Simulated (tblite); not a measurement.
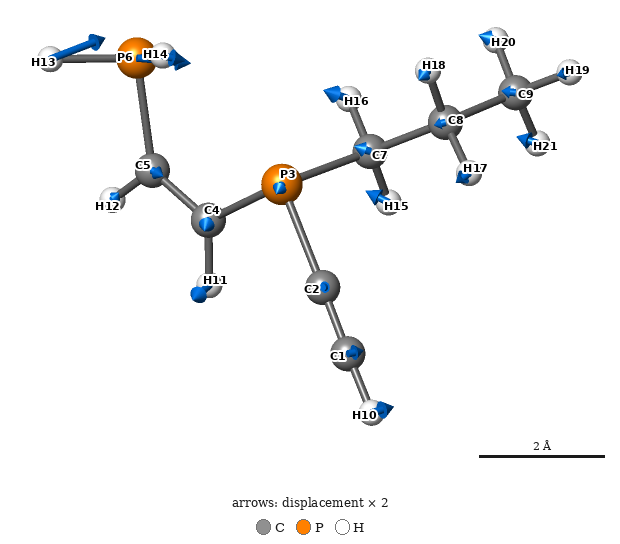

This is a relaxation of C$_{7}$H$_{12}$P$_{2}$. The starting structure is drawn; blue arrows show the displacements, magnified 2 times. The two geometries are superimposed by the best rigid fit.

A ball-and-stick model, seen at a tilt.

The calculation used tblite 0.8.0, GFN2-xTB geometry optimisation, gas phase. 

What did the optimiser do to the structure, and how much energy did it gain?

Answer. Over 110 geometry steps the energy falls by 0.228 eV. H13 moves most after the best rigid fit: 0.57 Å. By element the largest moves are H 0.57 Å, P 0.45 Å, C 0.16 Å. Near-neighbour distances that change, for instance: P3–P6 3.484 → 3.314 Å, C2–P3 1.848 → 1.767 Å, P3–C4 1.853 → 1.821 Å, C5–P6 1.840 → 1.812 Å. Among the angles between lasting bonds that change: C4–C5–H12 116.4° → 120.9°, C1–C2–P3 178.7° → 174.4°, C5–C4–H11 117.4° → 121.1°. Cost: 1.3 s on 1 thread of AMD EPYC 7R43 64-Core Processor, with other jobs on the host.
